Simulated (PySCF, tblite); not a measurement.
**C6H12SeSi: geometry, infrared bands and NMR shifts**

Aim: predict the infrared bands and NMR shifts of C6H12SeSi (`C#CCC(C)(C)[Se][SiH3]`).

Programs: tblite 0.8.0 and PySCF 2.14.0, with density-fitted response routines of our own. Each step states its level of theory. These are calculated values for one molecule in the gas phase, unless marked as measured. Atoms count from 0, in the outputs and in this text.

## (1) Starting geometry

20 atoms, charge 0, multiplicity 1; geometry from: force field or distance geometry start.

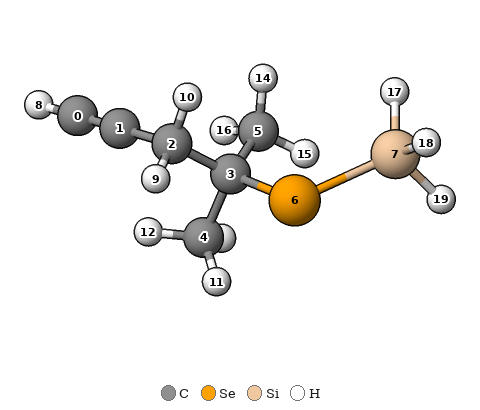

As it starts; carbon grey, selenium orange, silicon light orange, hydrogen white, atoms numbered; sticks join atoms by distance.

## (2) Optimising the geometry with GFN2-xTB

Job settings and geometry (Å):

```
{"job": {"kind": "relax", "xc": "GFN2-xTB", "basis": "xTB"}, "charge": 0, "multiplicity": 1}
C     -3.244300     1.218300    -0.590700
C     -2.250900     1.090400     0.049300
C     -1.018600     0.943900     0.848000
C     -0.161000    -0.156800     0.248900
C     -1.027000    -1.423000     0.342600
C      0.196800     0.068900    -1.185400
Se     1.366600    -0.424300     1.406700
Si     3.372700    -0.154700     0.408100
H     -4.156400     1.323600    -1.161500
H     -1.212700     0.689800     1.910900
H     -0.455000     1.911000     0.837400
H     -0.739600    -2.064300     1.181800
H     -2.091000    -1.080600     0.467800
H     -0.967300    -1.926000    -0.649000
H      0.517500     1.128800    -1.374900
H      0.940900    -0.681700    -1.463200
H     -0.699600    -0.095500    -1.836500
H      3.329900     0.698500    -0.769200
H      4.354800     0.412600     1.340100
H      3.938800    -1.468500    -0.014100
```

Started as:

```console
OMP_NUM_THREADS=1 python probes_run.py task.json out
```

The driver reads the jobs from task.json and runs them one after another.

The program printed:

```text
step      E/eV     max force
  0    -647.77040    1.987
  1    -647.85960    5.004
  2    -648.02202    1.164
  3    -648.07812    0.728
  4    -648.12225    0.392
  5    -648.15007    0.397
  6    -648.16753    0.323
  7    -648.17856    0.318
  8    -648.18760    0.234
  9    -648.19611    0.274
 10    -648.20433    0.228
 11    -648.21152    0.166
 12    -648.21746    0.180
 13    -648.22345    0.238
 14    -648.23082    0.286
 15    -648.23862    0.218
 16    -648.24457    0.199
 17    -648.24845    0.152
 18    -648.25177    0.136
 19    -648.25555    0.163
 20    -648.26004    0.219
 21    -648.26506    0.233
 22    -648.27044    0.219
 23    -648.27620    0.231
 24    -648.28196    0.196
 25    -648.28689    0.178
 26    -648.29088    0.162
 27    -648.29461    0.198
 28    -648.29833    0.186
 29    -648.30187    0.137
 30    -648.30525    0.154
 31    -648.30902    0.195
 32    -648.31404    0.216
 33    -648.32043    0.244
 34    -648.32682    0.213
 35    -648.32815    0.374
 36    -648.33446    0.156
 37    -648.33693    0.122
 38    -648.34405    0.170
 39    -648.34755    0.203
 40    -648.35502    0.181
 41    -648.35863    0.154
 42    -648.35974    0.219
 43    -648.36428    0.145
 44    -648.36841    0.131
 45    -648.37452    0.141
 46    -648.37755    0.108
 47    -648.38017    0.111
 48    -648.38305    0.103
 49    -648.38506    0.098
 50    -648.38628    0.094
 51    -648.38749    0.065
 52    -648.38864    0.071
 53    -648.38958    0.066
 54    -648.39029    0.075
 55    -648.39098    0.065
 56    -648.39181    0.067
 57    -648.39269    0.075
 58    -648.39334    0.058
 59    -648.39372    0.059
 60    -648.39403    0.056
 61    -648.39445    0.053
 62    -648.39522    0.085
 63    -648.39590    0.086
 64    -648.39653    0.063
 65    -648.39691    0.059
 66    -648.39721    0.048
 67    -648.39756    0.066
 68    -648.39799    0.063
 69    -648.39846    0.057
 70    -648.39893    0.059
 71    -648.39952    0.065
 72    -648.40040    0.105
 73    -648.40163    0.116
 74    -648.40284    0.095
 75    -648.40376    0.064
 76    -648.40444    0.075
 77    -648.40510    0.083
 78    -648.40610    0.102
 79    -648.40740    0.127
 80    -648.40872    0.103
 81    -648.40963    0.057
 82    -648.41019    0.055
 83    -648.41070    0.083
 84    -648.41145    0.081
 85    -648.41265    0.089
 86    -648.41353    0.100
 87    -648.41409    0.078
 88    -648.41478    0.046
 89    -648.41539    0.044
 90    -648.41590    0.048
 91    -648.41628    0.043
 92    -648.41667    0.048
 93    -648.41713    0.058
 94    -648.41767    0.059
 95    -648.41825    0.060
 96    -648.41887    0.056
 97    -648.41953    0.057
 98    -648.42019    0.084
 99    -648.42084    0.065
100    -648.42149    0.056
101    -648.42213    0.058
102    -648.42288    0.082
103    -648.42366    0.081
104    -648.42423    0.111
105    -648.42441    0.243
106    -648.42499    0.040
107    -648.42547    0.105
108    -648.42631    0.172
109    -648.42710    0.148
110    -648.42769    0.081
111    -648.42808    0.052
112    -648.42853    0.065
113    -648.42914    0.071
114    -648.42965    0.075
115    -648.43055    0.096
116    -648.43144    0.090
117    -648.43210    0.084
118    -648.43261    0.054
119    -648.43323    0.067
120    -648.43437    0.135
121    -648.43658    0.205
122    -648.43976    0.222
123    -648.44237    0.173
124    -648.44211    0.133
125    -648.44490    0.074
126    -648.44561    0.075
127    -648.44746    0.066
128    -648.44831    0.066
129    -648.44956    0.075
130    -648.45062    0.081
131    -648.45197    0.099
132    -648.45298    0.071
133    -648.45390    0.091
134    -648.45490    0.096
135    -648.45601    0.124
136    -648.45717    0.104
137    -648.45831    0.075
138    -648.45936    0.061
139    -648.46013    0.064
140    -648.46070    0.089
141    -648.46119    0.084
142    -648.46186    0.060
143    -648.46242    0.050
144    -648.46290    0.059
145    -648.46326    0.053
146    -648.46366    0.054
147    -648.46416    0.070
148    -648.46470    0.076
149    -648.46515    0.051
150    -648.46550    0.042
151    -648.46578    0.035
152    -648.46600    0.034
153    -648.46619    0.047
154    -648.46638    0.030
155    -648.46657    0.032
156    -648.46677    0.030
157    -648.46692    0.023
158    -648.46703    0.023
159    -648.46710    0.019
160    -648.46715    0.014
161    -648.46718    0.012
162    -648.46721    0.014
163    -648.46723    0.013
164    -648.46725    0.013
165    -648.46727    0.014
166    -648.46730    0.011
167    -648.46734    0.013
168    -648.46738    0.014
169    -648.46742    0.016
170    -648.46747    0.018
171    -648.46755    0.020
172    -648.46764    0.019
173    -648.46772    0.018
174    -648.46777    0.016
175    -648.46781    0.017
176    -648.46784    0.015
177    -648.46787    0.010
178    -648.46790    0.011
179    -648.46792    0.010
```

Hardware: 1 thread of Arm Neoverse N1, shared host.

Relaxation path: (not every step is listed)

```tsv
step	energy from step 0 (eV)	largest force (eV/Å)
0	0.0000	1.9868
1	-0.0892	5.0040
2	-0.2516	1.1639
3	-0.3077	0.7280
4	-0.3519	0.3916
5	-0.3797	0.3967
6	-0.3971	0.3226
7	-0.4082	0.3176
8	-0.4172	0.2336
24	-0.5116	0.1957
40	-0.5846	0.1806
56	-0.6214	0.0674
72	-0.6300	0.1045
88	-0.6444	0.0461
104	-0.6538	0.1110
120	-0.6640	0.1352
136	-0.6868	0.1039
152	-0.6956	0.0342
168	-0.6970	0.0136
174	-0.6974	0.0157
175	-0.6974	0.0173
176	-0.6974	0.0146
177	-0.6975	0.0099
178	-0.6975	0.0112
179	-0.6975	0.0102
```

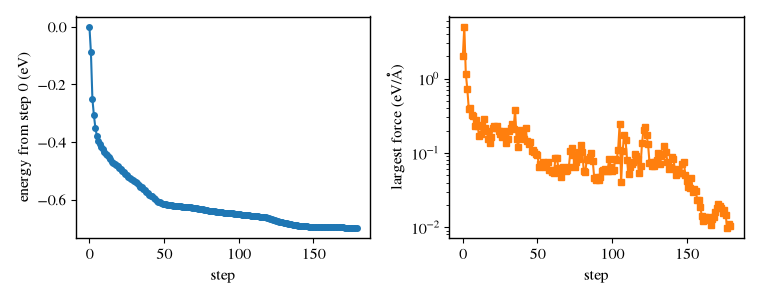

Energy and force, step by step.

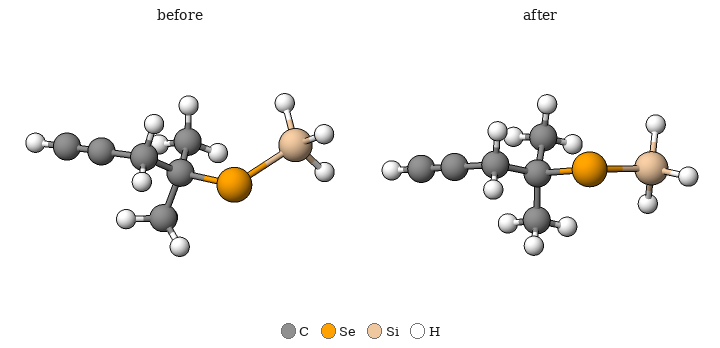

Before and after, at one scale.

Close pairs (by a distance rule), those that changed most:

```tsv
bond	before (Å)	after (Å)	change (Å)
C3–Se6	1.935	2.042	+0.107
C4–H12	1.125	1.089	-0.035
C5–H14	1.123	1.089	-0.034
C0–H8	1.081	1.049	-0.032
Si7–H19	1.492	1.461	-0.030
C5–H16	1.120	1.090	-0.030
C1–C2	1.476	1.448	-0.028
C4–H13	1.113	1.088	-0.025
```

The next job starts from the end point, and lists it.

## (3) Harmonic vibrations with GFN2-xTB

Job settings and geometry (Å):

```
{"job": {"kind": "ir", "xc": "GFN2-xTB", "basis": "xTB"}, "charge": 0, "multiplicity": 1}
C     -3.469637     0.855247    -0.547211
C     -2.452457     0.942837     0.077348
C     -1.214374     1.042870     0.820618
C     -0.124808     0.127788     0.245845
C     -0.541919    -1.330500     0.321168
C      0.233034     0.535103    -1.172750
Se     1.489209     0.419708     1.462597
Si     3.173516    -0.611036     0.347422
H     -4.369081     0.788460    -1.083016
H     -1.401936     0.775059     1.866009
H     -0.866172     2.080912     0.796425
H     -0.761500    -1.616151     1.348626
H     -1.438882    -1.483030    -0.277930
H      0.243179    -1.980374    -0.060440
H      0.623791     1.551368    -1.196852
H      0.979603    -0.136353    -1.594030
H     -0.660663     0.495849    -1.795319
H      3.581193     0.186052    -0.807845
H      4.235732    -0.698357     1.337613
H      2.737024    -1.934773    -0.091314
```

The program printed:

```text
mode    cm-1     km/mol
  1      42.2      0.77
  2      74.6      1.22
  3      90.1      0.74
  4     103.7      0.47
  5     144.8      0.19
  6     204.4      0.39
  7     213.7      0.03
  8     248.0      0.05
  9     263.0      0.28
 10     274.2      0.39
 11     301.6      0.12
 12     346.1      1.70
 13     374.3      1.89
 14     380.9     24.72
 15     415.3      0.79
 16     511.8     39.26
 17     528.2     22.48
 18     581.3      8.07
 19     640.2     22.37
 20     672.8     20.55
 21     758.3    426.80
 22     763.3    453.98
 23     787.2    146.60
 24     825.5      4.81
 25     903.1      0.21
 26     963.2      0.01
 27     983.7      7.05
 28    1012.7      0.12
 29    1016.6      1.29
 30    1112.1     98.76
 31    1115.5      7.13
 32    1224.1      8.68
 33    1254.0      6.65
 34    1288.6     24.45
 35    1400.0     13.83
 36    1412.2      7.39
 37    1438.0      1.01
 38    1480.1      0.94
 39    1481.4      1.48
 40    1490.6      7.05
 41    1493.8      3.40
 42    2266.5    319.38
 43    2273.6    169.05
 44    2292.1     17.36
 45    2333.8    218.80
 46    2930.1     16.69
 47    2946.4     21.46
 48    3007.3     10.06
 49    3013.4     54.04
 50    3015.6     17.58
 51    3020.1      9.72
 52    3023.2     31.04
 53    3028.0     25.93
 54    3395.8      3.18
```

The strongest bands and the atoms that carry them (share of the mass-weighted mode):

```tsv
cm⁻¹	km/mol	atoms
758	426.8	H18 45 %, H19 44 %
763	454.0	H18 42 %, H17 34 %, H19 19 %
787	146.6	H17 54 %, H19 35 %
1112	98.8	C3 23 %, H12 16 %, H16 16 %
2266	319.4	H19 50 %, H17 46 %
2274	169.1	H17 51 %, H19 47 %
2334	218.8	H18 97 %
3013	54.0	H12 67 %, H16 10 %
```

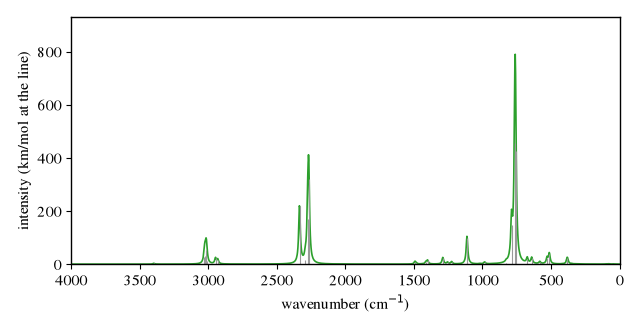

The infrared spectrum from these modes, unscaled. Lines are broadened to a width of 14 cm⁻¹ (Lorentzian).

## (4) NMR shieldings: PBE0/pcSseg-1

The job, as its differences from that of step 3:

```diff
@@ -1,2 +1,2 @@
-{"job": {"kind": "ir", "xc": "GFN2-xTB", "basis": "xTB"}, "charge": 0, "multiplicity": 1}
+{"job": {"kind": "nmr", "xc": "PBE0", "basis": "pcSseg-1"}, "charge": 0, "multiplicity": 1}
 C     -3.469637     0.855247    -0.547211
```

With the program's defaults for keys left out, this is: GIAO PBE0/pcSseg-1 NMR shielding, non-relativistic, gas phase.

The program printed:

```text
coarse grid: 74488 points
cycle   1  E = -2925.7998961846  dE = -2.856e-01  |g| = 7.696e-01  |ddm| = 4.273e+00
cycle   2  E = -2925.8140128301  dE = -1.412e-02  |g| = 5.083e-01  |ddm| = 9.838e-01
cycle   3  E = -2925.8565935438  dE = -4.258e-02  |g| = 1.075e-01  |ddm| = 4.845e-01
cycle   4  E = -2925.8590265612  dE = -2.433e-03  |g| = 4.102e-02  |ddm| = 1.282e-01
cycle   5  E = -2925.8593789527  dE = -3.524e-04  |g| = 1.887e-02  |ddm| = 4.545e-02
cycle   6  E = -2925.8594639887  dE = -8.504e-05  |g| = 2.766e-03  |ddm| = 1.634e-02
cycle   7  E = -2925.8594658146  dE = -1.826e-06  |g| = 1.259e-03  |ddm| = 4.620e-03
final grid: 156712 points
cycle   8  E = -2925.8594727302  dE =  3.664e-07  |g| = 1.887e-03  |ddm| = 4.254e-03
cycle   9  E = -2925.8594713240  dE =  1.406e-06  |g| = 3.059e-03  |ddm| = 4.734e-03
cycle  10  E = -2925.8594734726  dE = -2.149e-06  |g| = 3.784e-04  |ddm| = 3.047e-03
cycle  11  E = -2925.8594735076  dE = -3.508e-08  |g| = 6.147e-05  |ddm| = 3.430e-04
cycle  12  E = -2925.8594735086  dE = -9.509e-10  |g| = 5.239e-06  |ddm| = 5.492e-05
converged SCF energy = -2925.8594735086

GIAO shielding tensors (ppm)
atom      isotropic    diamagn.    paramagn.     s11        s22        s33       span
  0 C      108.277     258.653    -150.376     31.988     40.064    252.778    220.790
  1 C      101.009     259.385    -158.376      2.981      6.003    294.042    291.061
  2 C      150.906     249.654     -98.748    130.118    146.370    176.229     46.111
  3 C      128.748     246.247    -117.499    110.778    114.229    161.236     50.458
  4 C      155.905     248.063     -92.158    134.657    149.298    183.760     49.103
  5 C      153.886     248.952     -95.067    135.495    145.668    180.495     45.000
  6 Se    1716.841    3001.894   -1285.054   1083.580   1461.215   2605.727   1522.147
  7 Si     417.406     879.949    -462.543    377.016    413.339    461.863     84.847
  8 H       30.161      34.549      -4.388     24.541     24.919     41.022     16.480
  9 H       28.941      28.570       0.371     22.750     30.595     33.477     10.727
 10 H       28.892      28.721       0.170     22.769     30.512     33.394     10.624
 11 H       30.246      31.262      -1.015     26.089     28.120     36.530     10.440
 12 H       29.669      31.492      -1.823     24.382     28.667     35.957     11.576
 13 H       29.880      32.258      -2.378     24.956     29.722     34.961     10.006
 14 H       30.074      31.813      -1.739     25.826     28.246     36.150     10.324
 15 H       30.242      33.003      -2.761     25.568     29.995     35.162      9.594
 16 H       29.507      31.694      -2.187     24.130     28.674     35.717     11.588
 17 H       27.018      29.090      -2.072     22.557     24.990     33.508     10.952
 18 H       27.250      28.390      -1.139     23.034     24.622     34.095     11.060
 19 H       26.911      29.610      -2.699     22.578     25.602     32.552      9.974
```

Run time: 98 s. Hardware: 1 thread of Arm Neoverse N1, shared host; peak memory 1.1 GiB.

The references, computed at this level on geometries of the same kind, shield at (ppm): ¹H TMS 31.72, ¹³C TMS 186.9, ²⁹Si TMS 349.2, ⁷⁷Se Me2Se 1758. Their shielding less the atom's gives the shift. The references are single molecules in the gas phase. Atoms listed in one row are averaged.

```tsv
atoms	environment	σ (ppm)	δ (ppm)
C1	alkyne carbon	101.0	85.9
C0	terminal alkyne carbon	108.3	78.6
C3	fully substituted sp3 carbon bonded to Se	128.7	58.2
C2	propargylic sp3 CH2	150.9	36.0
C4, C5	methyl carbon	154.9	32.0
H17, H18, H19	hydrogen on a silicon bonded to Se	27.06	4.66
H9, H10	hydrogen on a propargylic sp3 CH2	28.92	2.80
H11, H12, H13, H14, H15, H16	hydrogen on a methyl carbon	29.94	1.78
H8	hydrogen on a terminal alkyne carbon	30.16	1.56
Se6	selenium bonded to C, Si	1717	41
Si7	silicon bonded to Se, 3 H	417.4	-68.2
```

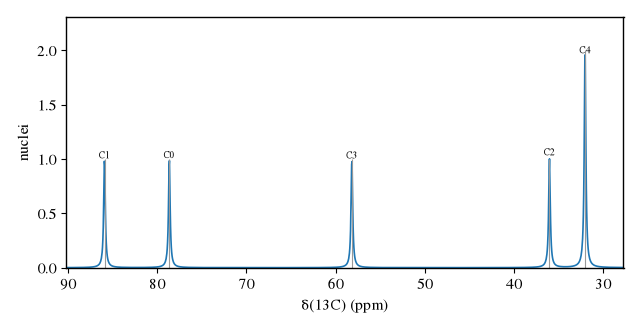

¹³C lines at the computed shifts, without couplings. Lines are broadened to a width of 0.22 ppm (Lorentzian).

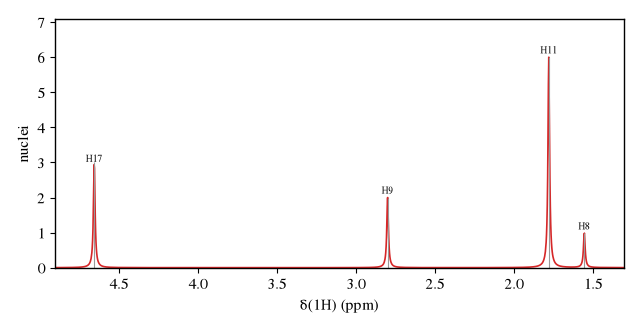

¹H lines at the computed shifts, without couplings. Lines are broadened to a width of 0.01 ppm (Lorentzian).

The run also stored atomic charges by several schemes (e):

```tsv
atoms	Mulliken	IAO	Hirshfeld	ESP fit
C0	-0.40	-0.25	-0.12	-0.52
C1	0.18	-0.02	-0.03	0.14
C2	0.01	-0.28	-0.06	-0.35
C3	-0.68	0.00	0.03	0.32
C4, C5	-0.11	-0.42	-0.13	-0.63
Se6	-0.28	-0.17	-0.05	-0.31
Si7	0.47	0.47	0.27	0.27
```

Mulliken charges:

C0 -0.40; C1 0.18; C2 0.01; C3 -0.68; C4 -0.10; C5 -0.12; Se6 -0.28; Si7 0.47; H8 0.04; H9 0.16; H10 0.16; H11 0.12; H12 0.13; H13 0.12; H14 0.12; H15 0.13; H16 0.13; H17 -0.07; H18 -0.06; H19 -0.07

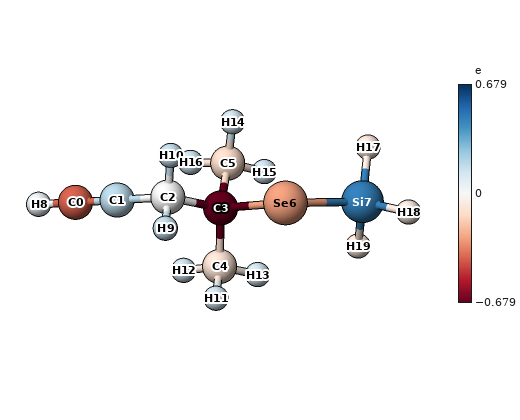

Mulliken charges, as colours on the atoms.

Mayer bond orders: C0–C1 2.51, C1–C2 1.11, C2–C3 0.97, C3–C4 0.97, C3–C5 0.98, C3–Se6 1.01, Se6–Si7 0.97.

## (5) What came out

| quantity | value |
| --- | --- |
| strongest single infrared mode (GFN2-xTB) | 763 cm⁻¹, 454 km/mol |
| zero-point energy (GFN2-xTB) | 96.0 kcal/mol |
| ¹³C shifts against TMS (PBE0/pcSseg-1, means over atoms taken as alike) | 85.9, 78.6, 58.2, 36.0, 32.0 ppm |
| ¹H shifts against TMS (PBE0/pcSseg-1, means over atoms taken as alike) | 4.66, 2.80, 1.78, 1.56 ppm |
| ⁷⁷Se shifts against Me2Se (PBE0/pcSseg-1) | 41 ppm |
| ²⁹Si shifts against TMS (PBE0/pcSseg-1) | -68.2 ppm |

Over 179 steps the energy fell by 0.698 eV; of the close pairs, C3–Se6 changed most, 1.935 to 2.042 Å. No mode is imaginary among the 54: a minimum at this level. The strongest single mode, at 763 cm⁻¹, moves mainly H18 and H17. GFN2-xTB is a fitted tight-binding method: band positions and strengths are rough. Its intensities can rank the bands wrongly. At PBE0/pcSseg-1: The largest span, 1522 ppm, is at Se6, where the paramagnetic term is -1285 ppm. Spin-orbit coupling is left out, which matters for shieldings and couplings at and beside the heavy atoms.
